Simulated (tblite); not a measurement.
# CH₁₀AsSi₃: frequency calculation

- system: CH₁₀AsSi₃, multiplicity 2, SMILES [CH2][AsH][SiH2][SiH2][SiH3]
- method: GFN2-xTB harmonic vibrations, gas phase (tblite 0.8.0)

It belongs to a series of runs on one base structure; here: H removed from sp3 C.

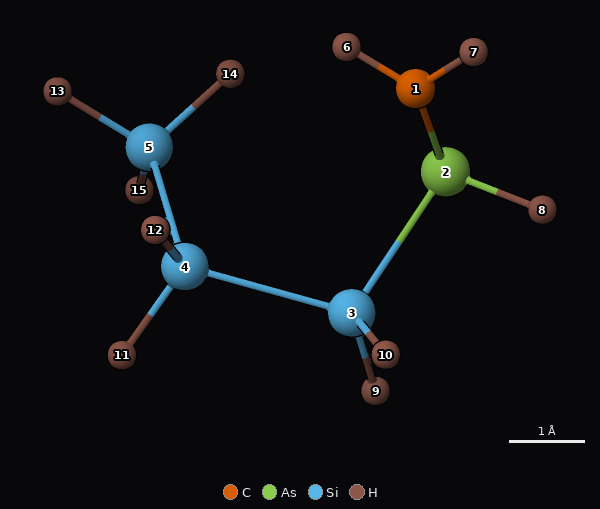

*The input geometry (ball-and-stick view, seen at a tilt; atoms are numbered from 1 in the order of the input).*

Bond lengths as drawn: As–C 1.86 Å, As–H 1.50 Å, As–Si 2.37 Å, C–H 1.08 Å, H–Si 1.47 Å and Si–Si 2.32 to 2.33 Å.

Input file:
```
{"job": {"kind": "ir", "xc": "GFN2-xTB", "basis": "xTB"}, "charge": 0, "multiplicity": 2}
C     -2.283620     0.958735     0.054246
As    -1.621023    -0.208656     1.342202
Si    -0.445607    -1.698739    -0.069528
Si     1.287813    -0.488198    -1.050360
Si     2.111767     1.207805     0.305434
H     -1.635630     1.749620    -0.304647
H     -3.333633     1.209872     0.017442
H     -2.854167    -1.061294     1.446097
H      0.043659    -2.782084     0.803575
H     -1.339855    -2.382434    -1.020775
H      2.365377    -1.402241    -1.461605
H      0.822147     0.075438    -2.329286
H      2.824203     2.262364    -0.420298
H      1.013270     1.861356     1.034462
H      3.040886     0.706445     1.321749
```

The first line tells a small driver script what to run in tblite; the rest is the geometry in Å.

Hardware: 1 CPU thread, shared host.

Command:
```bash
OMP_NUM_THREADS=1 python <driver script> task.json out
```

Output:
```
mode    cm-1     km/mol
  1      16.3      0.01
  2      37.6      0.04
  3      59.6      0.32
  4      67.8      0.04
  5     114.8      2.63
  6     142.6      0.86
  7     206.8      2.65
  8     299.3     16.37
  9     318.5     24.40
 10     353.1      5.41
 11     394.2     24.49
 12     433.9     16.71
 13     444.7      6.70
 14     480.0     20.32
 15     498.5      4.79
 16     544.3      4.52
 17     550.3     30.16
 18     568.1    714.35
 19     610.9    146.86
 20     635.9     74.09
 21     663.3     60.29
 22     722.5     13.97
 23     780.8    547.98
 24     808.9    287.05
 25     815.0    127.88
 26     818.6    119.33
 27     835.5    152.15
 28     868.0     63.04
 29    1387.0      3.29
 30    1886.9    804.72
 31    2131.9    115.65
 32    2145.0    228.68
 33    2155.4    347.39
 34    2159.1     99.57
 35    2175.6    533.47
 36    2234.2    410.73
 37    2238.2    223.48
 38    3009.3     50.76
 39    3050.8     55.35
```

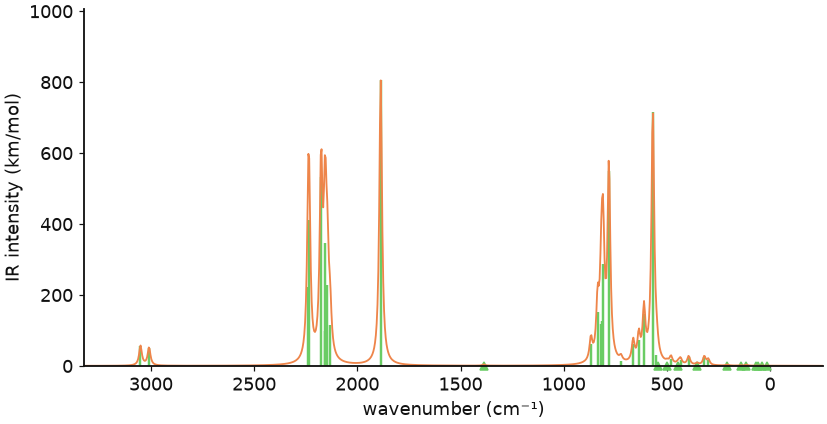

*Harmonic infrared spectrum, unscaled: sticks (degenerate modes added up, dark ones marked on the axis) with a Lorentzian envelope of 16 cm⁻¹ full width, scaled to the tallest stick.*

39 modes from 16 to 3051 cm⁻¹, none imaginary. The strongest line is at 1887 cm⁻¹ (805 km/mol).

Summary:

- outcome: converged
- total energy: −399.6448 eV
- zero-point energy: 53.8430 kcal/mol
- wall time: 0.64 s
- peak memory: 0.18 GiB

Hardware: one thread of Arm Neoverse V1. The machine was shared with other jobs.
